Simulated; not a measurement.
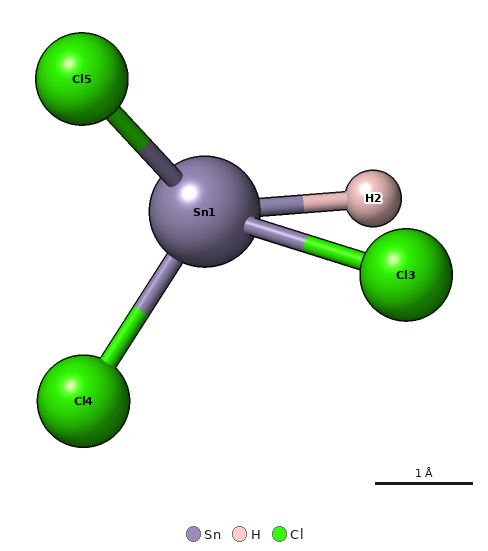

Figure 1. The input geometry (ball-and-stick view, seen at a tilt; atoms are numbered from 1 in the order of the input). Sticks mark near contacts.

SnHCl3: molecular dynamics (part 1 of 5)

- system: SnHCl3
- method: RKS CAM-B3LYP/def2-SVP

It belongs to a series of runs on one base structure; here: dynamics from the highest image of the converged band. Figures and captions count atoms from 1; the log counts them from 0 in places.

## Input file
```yaml
crystal:
  periodic: [false, false, false]
  atoms:
    - { symbol: Sn, position_ang: [-0.278181, -0.000193, 0.420661] }
    - { symbol: H, position_ang: [0.951628, -0.000247, 1.689676] }
    - { symbol: Cl, position_ang: [2.299088, -0.000517, 0.432249] }
    - { symbol: Cl, position_ang: [-0.904599, 1.855645, -0.859611] }
    - { symbol: Cl, position_ang: [-0.906638, -1.854688, -0.860777] }
basis:
  gaussian: { orbitals: def2-SVP }
hamiltonian:
  xc: cam_b3lyp
md:
  timestep: 0.5
  n_steps: 200
  ensemble: nve
  temperature: 300.0
  initial_velocities: maxwell_boltzmann
  seed: 3873
```

Launched with:
```bash
dft run input.yaml --threads 2 --pin off --max-ram 3072MiB --backend cpu --events-out ev --progress --plain --runs-dir out
```

## The program's output
```
Engine: dft, aarch64-unknown-linux-gnu
Functional definition: CAM-B3LYP
  parameter alpha = 0.19
  parameter beta = 0.46
  parameter omega = 0.33/bohr
  parameter ac = 0.81
  exchange = (1 - alpha - beta)*b88_x + beta*b88_x_sr(omega) + alpha*exact_x + beta*exact_x_lr(omega)
  correlation = (1 - ac)*vwn5_c + ac*lyp_c
935 factors; integrals over basis functions are off by at most 2.8e-4 eV
274 factors; integrals over basis functions are off by at most 8.7e-7 eV
mean field evaluation 1: about -43403.8889 eV, gradient 2.4e1 eV
mean field evaluation 2: about -43403.2776 eV, gradient 3.0e1 eV
mean field evaluation 4: about -43405.7183 eV, gradient 9.9e-1 eV
mean field evaluation 8: about -43405.7243 eV, gradient 1.4e-2 eV
mean field -43405.72425266 eV, -1595.1309448287 hartree, gradient 7.1e-5 eV, S^2 0.000000; 0 other end points of the search recorded, 0 dependent functions left out
the calculation of the forces begins
reference -43405.72436953 eV, -1595.1309491234 hartree; 37, 37 occupied and 48, 48 virtual orbitals, 935 factors
md step     0: t =     0.00 fs  T =   300.0 K  F+E_penalty+E_count = -43405.72425266 eV  E_kin = 0.116334 eV  conserved = -43405.60791866 eV  (25 SCF iters)
these checks for a lower state are left out or cut short: starts, cluster_reference, orbital_swaps, neighbouring_geometries, increment
935 factors; integrals over basis functions are off by at most 2.8e-4 eV
274 factors; integrals over basis functions are off by at most 8.7e-7 eV
mean field evaluation 16: about -43405.7234 eV, gradient 4.5e-1 eV
mean field -43405.72412679 eV, -1595.1309402032 hartree, gradient 1.1e-5 eV, S^2 0.000000; 0 other end points of the search recorded, 0 dependent functions left out
the calculation of the forces begins
reference -43405.72424361 eV, -1595.1309444960 hartree; 37, 37 occupied and 48, 48 virtual orbitals, 935 factors
md step     1: t =     0.50 fs  T =   299.7 K  F+E_penalty+E_count = -43405.72412679 eV  E_kin = 0.116214 eV  conserved = -43405.60791267 eV  (27 SCF iters)
[... from here on the SCF iterations and repeated set-up lines of each step are left out, up to the last step ...]
md step     2: t =     1.00 fs  T =   299.7 K  F+E_penalty+E_count = -43405.72410967 eV  E_kin = 0.116209 eV  conserved = -43405.60790106 eV  (27 SCF iters)
md step     3: t =     1.50 fs  T =   300.4 K  F+E_penalty+E_count = -43405.72438018 eV  E_kin = 0.116496 eV  conserved = -43405.60788420 eV  (27 SCF iters)
md step     4: t =     2.00 fs  T =   302.6 K  F+E_penalty+E_count = -43405.72520100 eV  E_kin = 0.117338 eV  conserved = -43405.60786264 eV  (26 SCF iters)
md step     5: t =     2.50 fs  T =   307.1 K  F+E_penalty+E_count = -43405.72691035 eV  E_kin = 0.119073 eV  conserved = -43405.60783694 eV  (25 SCF iters)
md step     6: t =     3.00 fs  T =   314.9 K  F+E_penalty+E_count = -43405.72991297 eV  E_kin = 0.122105 eV  conserved = -43405.60780758 eV  (31 SCF iters)
md step     7: t =     3.50 fs  T =   327.2 K  F+E_penalty+E_count = -43405.73467311 eV  E_kin = 0.126898 eV  conserved = -43405.60777466 eV  (30 SCF iters)
md step     8: t =     4.00 fs  T =   345.5 K  F+E_penalty+E_count = -43405.74171301 eV  E_kin = 0.133975 eV  conserved = -43405.60773774 eV  (30 SCF iters)
md step     9: t =     4.50 fs  T =   371.2 K  F+E_penalty+E_count = -43405.75162050 eV  E_kin = 0.143925 eV  conserved = -43405.60769581 eV  (30 SCF iters)
md step    10: t =     5.00 fs  T =   406.0 K  F+E_penalty+E_count = -43405.76506684 eV  E_kin = 0.157420 eV  conserved = -43405.60764707 eV  (30 SCF iters)
md step    11: t =     5.50 fs  T =   451.9 K  F+E_penalty+E_count = -43405.78283576 eV  E_kin = 0.175246 eV  conserved = -43405.60758933 eV  (30 SCF iters)
md step    12: t =     6.00 fs  T =   511.5 K  F+E_penalty+E_count = -43405.80585953 eV  E_kin = 0.198339 eV  conserved = -43405.60752077 eV  (30 SCF iters)
md step    13: t =     6.50 fs  T =   587.5 K  F+E_penalty+E_count = -43405.83525227 eV  E_kin = 0.227810 eV  conserved = -43405.60744177 eV  (29 SCF iters)
md step    14: t =     7.00 fs  T =   683.3 K  F+E_penalty+E_count = -43405.87231787 eV  E_kin = 0.264962 eV  conserved = -43405.60735621 eV  (29 SCF iters)
md step    15: t =     7.50 fs  T =   802.6 K  F+E_penalty+E_count = -43405.91849908 eV  E_kin = 0.311222 eV  conserved = -43405.60727755 eV  (29 SCF iters)
md step    16: t =     8.00 fs  T =   948.9 K  F+E_penalty+E_count = -43405.97519581 eV  E_kin = 0.367959 eV  conserved = -43405.60723663 eV  (29 SCF iters)
md step    17: t =     8.50 fs  T =  1124.5 K  F+E_penalty+E_count = -43406.04334351 eV  E_kin = 0.436051 eV  conserved = -43405.60729272 eV  (26 SCF iters)
md step    18: t =     9.00 fs  T =  1328.2 K  F+E_penalty+E_count = -43406.12259706 eV  E_kin = 0.515051 eV  conserved = -43405.60754569 eV  (29 SCF iters)
md step    19: t =     9.50 fs  T =  1552.0 K  F+E_penalty+E_count = -43406.20997058 eV  E_kin = 0.601836 eV  conserved = -43405.60813450 eV  (29 SCF iters)
md step    20: t =    10.00 fs  T =  1776.3 K  F+E_penalty+E_count = -43406.29800356 eV  E_kin = 0.688815 eV  conserved = -43405.60918827 eV  (29 SCF iters)
md step    21: t =    10.50 fs  T =  1966.4 K  F+E_penalty+E_count = -43406.37322728 eV  E_kin = 0.762543 eV  conserved = -43405.61068403 eV  (29 SCF iters)
md step    22: t =    11.00 fs  T =  2075.6 K  F+E_penalty+E_count = -43406.41705051 eV  E_kin = 0.804858 eV  conserved = -43405.61219291 eV  (29 SCF iters)
md step    23: t =    11.50 fs  T =  2062.5 K  F+E_penalty+E_count = -43406.41251559 eV  E_kin = 0.799811 eV  conserved = -43405.61270425 eV  (29 SCF iters)
md step    24: t =    12.00 fs  T =  1928.2 K  F+E_penalty+E_count = -43406.35876548 eV  E_kin = 0.747726 eV  conserved = -43405.61103980 eV  (28 SCF iters)
md step    25: t =    12.50 fs  T =  1751.0 K  F+E_penalty+E_count = -43406.28626511 eV  E_kin = 0.679002 eV  conserved = -43405.60726282 eV  (28 SCF iters)
md step    26: t =    13.00 fs  T =  1674.1 K  F+E_penalty+E_count = -43406.25305913 eV  E_kin = 0.649178 eV  conserved = -43405.60388097 eV  (28 SCF iters)
md step    27: t =    13.50 fs  T =  1815.7 K  F+E_penalty+E_count = -43406.30815363 eV  E_kin = 0.704074 eV  conserved = -43405.60407967 eV  (27 SCF iters)
md step    28: t =    14.00 fs  T =  2167.0 K  F+E_penalty+E_count = -43406.44825109 eV  E_kin = 0.840335 eV  conserved = -43405.60791560 eV  (28 SCF iters)
md step    29: t =    14.50 fs  T =  2592.0 K  F+E_penalty+E_count = -43406.61735361 eV  E_kin = 1.005127 eV  conserved = -43405.61222689 eV  (28 SCF iters)
md step    30: t =    15.00 fs  T =  2929.0 K  F+E_penalty+E_count = -43406.75021029 eV  E_kin = 1.135825 eV  conserved = -43405.61438548 eV  (28 SCF iters)
md step    31: t =    15.50 fs  T =  3085.6 K  F+E_penalty+E_count = -43406.81069948 eV  E_kin = 1.196533 eV  conserved = -43405.61416626 eV  (28 SCF iters)
md step    32: t =    16.00 fs  T =  3055.9 K  F+E_penalty+E_count = -43406.79767241 eV  E_kin = 1.185021 eV  conserved = -43405.61265169 eV  (29 SCF iters)
md step    33: t =    16.50 fs  T =  2888.0 K  F+E_penalty+E_count = -43406.73075645 eV  E_kin = 1.119890 eV  conserved = -43405.61086676 eV  (28 SCF iters)
md step    34: t =    17.00 fs  T =  2645.8 K  F+E_penalty+E_count = -43406.63531321 eV  E_kin = 1.025971 eV  conserved = -43405.60934222 eV  (29 SCF iters)
md step    35: t =    17.50 fs  T =  2387.3 K  F+E_penalty+E_count = -43406.53396103 eV  E_kin = 0.925734 eV  conserved = -43405.60822660 eV  (29 SCF iters)
md step    36: t =    18.00 fs  T =  2156.6 K  F+E_penalty+E_count = -43406.44375844 eV  E_kin = 0.836272 eV  conserved = -43405.60748681 eV  (26 SCF iters)
md step    37: t =    18.50 fs  T =  1983.8 K  F+E_penalty+E_count = -43406.37630784 eV  E_kin = 0.769271 eV  conserved = -43405.60703660 eV  (31 SCF iters)
md step    38: t =    19.00 fs  T =  1887.7 K  F+E_penalty+E_count = -43406.33882621 eV  E_kin = 0.732028 eV  conserved = -43405.60679788 eV  (32 SCF iters)
md step    39: t =    19.50 fs  T =  1878.6 K  F+E_penalty+E_count = -43406.33521240 eV  E_kin = 0.728492 eV  conserved = -43405.60672053 eV  (31 SCF iters)
md step    40: t =    20.00 fs  T =  1959.8 K  F+E_penalty+E_count = -43406.36674939 eV  E_kin = 0.759961 eV  conserved = -43405.60678817 eV  (31 SCF iters)
md step    41: t =    20.50 fs  T =  2128.3 K  F+E_penalty+E_count = -43406.43233243 eV  E_kin = 0.825313 eV  conserved = -43405.60701900 eV  (31 SCF iters)
md step    42: t =    21.00 fs  T =  2374.4 K  F+E_penalty+E_count = -43406.52819915 eV  E_kin = 0.920733 eV  conserved = -43405.60746649 eV  (29 SCF iters)
md step    43: t =    21.50 fs  T =  2679.2 K  F+E_penalty+E_count = -43406.64716572 eV  E_kin = 1.038952 eV  conserved = -43405.60821406 eV  (28 SCF iters)
md step    44: t =    22.00 fs  T =  3012.3 K  F+E_penalty+E_count = -43406.77747518 eV  E_kin = 1.168122 eV  conserved = -43405.60935309 eV  (28 SCF iters)
md step    45: t =    22.50 fs  T =  3328.6 K  F+E_penalty+E_count = -43406.90166201 eV  E_kin = 1.290750 eV  conserved = -43405.61091239 eV  (27 SCF iters)
md step    46: t =    23.00 fs  T =  3568.6 K  F+E_penalty+E_count = -43406.99653772 eV  E_kin = 1.383824 eV  conserved = -43405.61271324 eV  (28 SCF iters)
md step    47: t =    23.50 fs  T =  3667.9 K  F+E_penalty+E_count = -43407.03649165 eV  E_kin = 1.422342 eV  conserved = -43405.61414935 eV  (28 SCF iters)
md step    48: t =    24.00 fs  T =  3581.9 K  F+E_penalty+E_count = -43407.00307651 eV  E_kin = 1.388984 eV  conserved = -43405.61409226 eV  (28 SCF iters)
md step    49: t =    24.50 fs  T =  3326.3 K  F+E_penalty+E_count = -43406.90135714 eV  E_kin = 1.289889 eV  conserved = -43405.61146811 eV  (28 SCF iters)
md step    50: t =    25.00 fs  T =  3009.0 K  F+E_penalty+E_count = -43406.77363097 eV  E_kin = 1.166823 eV  conserved = -43405.60680817 eV  (28 SCF iters)
md step    51: t =    25.50 fs  T =  2800.3 K  F+E_penalty+E_count = -43406.68908812 eV  E_kin = 1.085888 eV  conserved = -43405.60320053 eV  (28 SCF iters)
md step    52: t =    26.00 fs  T =  2825.5 K  F+E_penalty+E_count = -43406.69948463 eV  E_kin = 1.095683 eV  conserved = -43405.60380207 eV  (28 SCF iters)
md step    53: t =    26.50 fs  T =  3064.3 K  F+E_penalty+E_count = -43406.79626219 eV  E_kin = 1.188283 eV  conserved = -43405.60797939 eV  (29 SCF iters)
md step    54: t =    27.00 fs  T =  3369.9 K  F+E_penalty+E_count = -43406.91892780 eV  E_kin = 1.306767 eV  conserved = -43405.61216071 eV  (26 SCF iters)
md step    55: t =    27.50 fs  T =  3584.7 K  F+E_penalty+E_count = -43407.00401664 eV  E_kin = 1.390077 eV  conserved = -43405.61393939 eV  (29 SCF iters)
md step    56: t =    28.00 fs  T =  3629.5 K  F+E_penalty+E_count = -43407.02085292 eV  E_kin = 1.407428 eV  conserved = -43405.61342472 eV  (29 SCF iters)
md step    57: t =    28.50 fs  T =  3509.7 K  F+E_penalty+E_count = -43406.97280616 eV  E_kin = 1.360995 eV  conserved = -43405.61181143 eV  (29 SCF iters)
md step    58: t =    29.00 fs  T =  3278.1 K  F+E_penalty+E_count = -43406.88127576 eV  E_kin = 1.271197 eV  conserved = -43405.61007873 eV  (29 SCF iters)
md step    59: t =    29.50 fs  T =  2997.7 K  F+E_penalty+E_count = -43406.77113548 eV  E_kin = 1.162456 eV  conserved = -43405.60867928 eV  (29 SCF iters)
md step    60: t =    30.00 fs  T =  2722.2 K  F+E_penalty+E_count = -43406.66333484 eV  E_kin = 1.055629 eV  conserved = -43405.60770569 eV  (29 SCF iters)
md step    61: t =    30.50 fs  T =  2490.6 K  F+E_penalty+E_count = -43406.57291249 eV  E_kin = 0.965817 eV  conserved = -43405.60709594 eV  (29 SCF iters)
md step    62: t =    31.00 fs  T =  2328.1 K  F+E_penalty+E_count = -43406.50954368 eV  E_kin = 0.902789 eV  conserved = -43405.60675439 eV  (32 SCF iters)
md step    63: t =    31.50 fs  T =  2249.1 K  F+E_penalty+E_count = -43406.47876979 eV  E_kin = 0.872164 eV  conserved = -43405.60660551 eV  (31 SCF iters)
md step    64: t =    32.00 fs  T =  2260.1 K  F+E_penalty+E_count = -43406.48304696 eV  E_kin = 0.876438 eV  conserved = -43405.60660904 eV  (32 SCF iters)
md step    65: t =    32.50 fs  T =  2361.0 K  F+E_penalty+E_count = -43406.52231422 eV  E_kin = 0.915549 eV  conserved = -43405.60676484 eV  (32 SCF iters)
md step    66: t =    33.00 fs  T =  2545.0 K  F+E_penalty+E_count = -43406.59399626 eV  E_kin = 0.986883 eV  conserved = -43405.60711338 eV  (29 SCF iters)
md step    67: t =    33.50 fs  T =  2797.2 K  F+E_penalty+E_count = -43406.69243421 eV  E_kin = 1.084702 eV  conserved = -43405.60773256 eV  (29 SCF iters)
md step    68: t =    34.00 fs  T =  3092.2 K  F+E_penalty+E_count = -43406.80780887 eV  E_kin = 1.199085 eV  conserved = -43405.60872415 eV  (29 SCF iters)
md step    69: t =    34.50 fs  T =  3390.2 K  F+E_penalty+E_count = -43406.92482702 eV  E_kin = 1.314663 eV  conserved = -43405.61016376 eV  (28 SCF iters)
md step    70: t =    35.00 fs  T =  3636.1 K  F+E_penalty+E_count = -43407.02200048 eV  E_kin = 1.410020 eV  conserved = -43405.61198095 eV  (28 SCF iters)
md step    71: t =    35.50 fs  T =  3764.1 K  F+E_penalty+E_count = -43407.07338462 eV  E_kin = 1.459643 eV  conserved = -43405.61374119 eV  (28 SCF iters)
md step    72: t =    36.00 fs  T =  3717.1 K  F+E_penalty+E_count = -43407.05585816 eV  E_kin = 1.441416 eV  conserved = -43405.61444256 eV  (25 SCF iters)
md step    73: t =    36.50 fs  T =  3485.1 K  F+E_penalty+E_count = -43406.96423515 eV  E_kin = 1.351464 eV  conserved = -43405.61277165 eV  (28 SCF iters)
md step    74: t =    37.00 fs  T =  3147.9 K  F+E_penalty+E_count = -43406.82911215 eV  E_kin = 1.220677 eV  conserved = -43405.60843519 eV  (28 SCF iters)
md step    75: t =    37.50 fs  T =  2873.0 K  F+E_penalty+E_count = -43406.71791413 eV  E_kin = 1.114096 eV  conserved = -43405.60381830 eV  (28 SCF iters)
md step    76: t =    38.00 fs  T =  2825.9 K  F+E_penalty+E_count = -43406.69862918 eV  E_kin = 1.095813 eV  conserved = -43405.60281637 eV  (28 SCF iters)
md step    77: t =    38.50 fs  T =  3041.3 K  F+E_penalty+E_count = -43406.78572993 eV  E_kin = 1.179344 eV  conserved = -43405.60638556 eV  (28 SCF iters)
md step    78: t =    39.00 fs  T =  3393.6 K  F+E_penalty+E_count = -43406.92724882 eV  E_kin = 1.315981 eV  conserved = -43405.61126795 eV  (29 SCF iters)
md step    79: t =    39.50 fs  T =  3701.0 K  F+E_penalty+E_count = -43407.04926397 eV  E_kin = 1.435183 eV  conserved = -43405.61408125 eV  (29 SCF iters)
md step    80: t =    40.00 fs  T =  3844.2 K  F+E_penalty+E_count = -43407.10487155 eV  E_kin = 1.490693 eV  conserved = -43405.61417850 eV  (29 SCF iters)
md step    81: t =    40.50 fs  T =  3801.4 K  F+E_penalty+E_count = -43407.08679340 eV  E_kin = 1.474104 eV  conserved = -43405.61268954 eV  (29 SCF iters)
md step    82: t =    41.00 fs  T =  3616.3 K  F+E_penalty+E_count = -43407.01316483 eV  E_kin = 1.402347 eV  conserved = -43405.61081744 eV  (29 SCF iters)
md step    83: t =    41.50 fs  T =  3354.5 K  F+E_penalty+E_count = -43406.91003196 eV  E_kin = 1.300824 eV  conserved = -43405.60920775 eV  (29 SCF iters)
md step    84: t =    42.00 fs  T =  3076.5 K  F+E_penalty+E_count = -43406.80104272 eV  E_kin = 1.192999 eV  conserved = -43405.60804408 eV  (29 SCF iters)
md step    85: t =    42.50 fs  T =  2828.0 K  F+E_penalty+E_count = -43406.70392621 eV  E_kin = 1.096638 eV  conserved = -43405.60728857 eV  (31 SCF iters)
md step    86: t =    43.00 fs  T =  2639.9 K  F+E_penalty+E_count = -43406.63053414 eV  E_kin = 1.023692 eV  conserved = -43405.60684220 eV  (32 SCF iters)
md step    87: t =    43.50 fs  T =  2530.9 K  F+E_penalty+E_count = -43406.58804644 eV  E_kin = 0.981431 eV  conserved = -43405.60661589 eV  (31 SCF iters)
md step    88: t =    44.00 fs  T =  2510.7 K  F+E_penalty+E_count = -43406.58016817 eV  E_kin = 0.973611 eV  conserved = -43405.60655689 eV  (25 SCF iters)
md step    89: t =    44.50 fs  T =  2581.9 K  F+E_penalty+E_count = -43406.60787032 eV  E_kin = 1.001217 eV  conserved = -43405.60665303 eV  (26 SCF iters)
md step    90: t =    45.00 fs  T =  2740.3 K  F+E_penalty+E_count = -43406.66955937 eV  E_kin = 1.062626 eV  conserved = -43405.60693384 eV  (29 SCF iters)
md step    91: t =    45.50 fs  T =  2973.8 K  F+E_penalty+E_count = -43406.76065709 eV  E_kin = 1.153188 eV  conserved = -43405.60746896 eV  (27 SCF iters)
md step    92: t =    46.00 fs  T =  3260.3 K  F+E_penalty+E_count = -43406.87263302 eV  E_kin = 1.264276 eV  conserved = -43405.60835737 eV  (33 SCF iters)
md step    93: t =    46.50 fs  T =  3563.9 K  F+E_penalty+E_count = -43406.99169677 eV  E_kin = 1.382008 eV  conserved = -43405.60968868 eV  (33 SCF iters)
md step    94: t =    47.00 fs  T =  3833.0 K  F+E_penalty+E_count = -43407.09781139 eV  E_kin = 1.486371 eV  conserved = -43405.61144078 eV  (32 SCF iters)
md step    95: t =    47.50 fs  T =  4003.2 K  F+E_penalty+E_count = -43407.16563045 eV  E_kin = 1.552348 eV  conserved = -43405.61328244 eV  (32 SCF iters)
md step    96: t =    48.00 fs  T =  4012.3 K  F+E_penalty+E_count = -43407.17023340 eV  E_kin = 1.555891 eV  conserved = -43405.61434190 eV  (32 SCF iters)
md step    97: t =    48.50 fs  T =  3835.2 K  F+E_penalty+E_count = -43407.10051928 eV  E_kin = 1.487218 eV  conserved = -43405.61330119 eV  (31 SCF iters)
md step    98: t =    49.00 fs  T =  3528.1 K  F+E_penalty+E_count = -43406.97759955 eV  E_kin = 1.368126 eV  conserved = -43405.60947403 eV  (29 SCF iters)
md step    99: t =    49.50 fs  T =  3242.1 K  F+E_penalty+E_count = -43406.86182605 eV  E_kin = 1.257219 eV  conserved = -43405.60460702 eV  (29 SCF iters)
md step   100: t =    50.00 fs  T =  3152.6 K  F+E_penalty+E_count = -43406.82511415 eV  E_kin = 1.222509 eV  conserved = -43405.60260555 eV  (28 SCF iters)
md step   101: t =    50.50 fs  T =  3328.8 K  F+E_penalty+E_count = -43406.89625316 eV  E_kin = 1.290851 eV  conserved = -43405.60540177 eV  (29 SCF iters)
md step   102: t =    51.00 fs  T =  3673.5 K  F+E_penalty+E_count = -43407.03489329 eV  E_kin = 1.424495 eV  conserved = -43405.61039839 eV  (29 SCF iters)
md step   103: t =    51.50 fs  T =  4004.6 K  F+E_penalty+E_count = -43407.16674013 eV  E_kin = 1.552907 eV  conserved = -43405.61383321 eV  (29 SCF iters)
md step   104: t =    52.00 fs  T =  4183.8 K  F+E_penalty+E_count = -43407.23684906 eV  E_kin = 1.622400 eV  conserved = -43405.61444952 eV  (29 SCF iters)
md step   105: t =    52.50 fs  T =  4171.0 K  F+E_penalty+E_count = -43407.23058927 eV  E_kin = 1.617419 eV  conserved = -43405.61317029 eV  (29 SCF iters)
md step   106: t =    53.00 fs  T =  4001.2 K  F+E_penalty+E_count = -43407.16285540 eV  E_kin = 1.551570 eV  conserved = -43405.61128526 eV  (29 SCF iters)
md step   107: t =    53.50 fs  T =  3739.6 K  F+E_penalty+E_count = -43407.05971430 eV  E_kin = 1.450145 eV  conserved = -43405.60956973 eV  (29 SCF iters)
md step   108: t =    54.00 fs  T =  3450.5 K  F+E_penalty+E_count = -43406.94630564 eV  E_kin = 1.338017 eV  conserved = -43405.60828908 eV  (28 SCF iters)
md step   109: t =    54.50 fs  T =  3183.9 K  F+E_penalty+E_count = -43406.84210332 eV  E_kin = 1.234665 eV  conserved = -43405.60743825 eV  (31 SCF iters)
md step   110: t =    55.00 fs  T =  2974.7 K  F+E_penalty+E_count = -43406.76043329 eV  E_kin = 1.153510 eV  conserved = -43405.60692328 eV  (27 SCF iters)
md step   111: t =    55.50 fs  T =  2844.2 K  F+E_penalty+E_count = -43406.70956728 eV  E_kin = 1.102917 eV  conserved = -43405.60665009 eV  (31 SCF iters)
```

Cost: the CAM-B3LYP/def2-SVP dynamics run behind this (5 atoms in its input) took 8.1 min on 2 threads of Arm Neoverse V1, with a peak memory of 0.23 GiB. The host was shared, and the program was a development build.
